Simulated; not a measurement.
# Where in k electrons pass: Σ5(310) grain boundary in bcc Nb with P (substitutional)

Electrons pass Σ5(310) grain boundary in bcc Nb with P (substitutional) along the stacking direction (PBE). Each point is one wave vector in the plane, which is kept on the way through; one spin is counted, at the Fermi level. The mesh has 20 × 20 points. The cell repeats in the plane, so there is one such atom to every 17 Å².

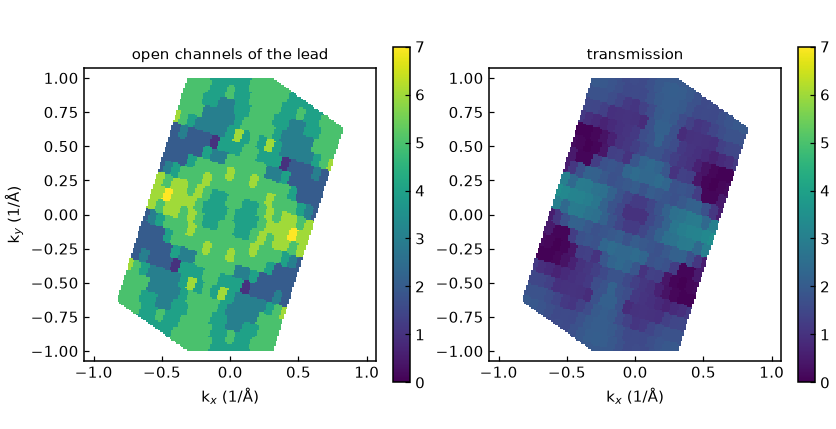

Averaged over the zone the lead offers 4.19 channels a cell and 1.5 pass, 36 %.

Values given without a source come from calculations.

Measured cost: 31 min on 4 threads of Arm Neoverse N1, shared host (SCF and transmission, PBE, Nb41P, 42 atoms, k-mesh 8×8×1, cutoff 420 eV).
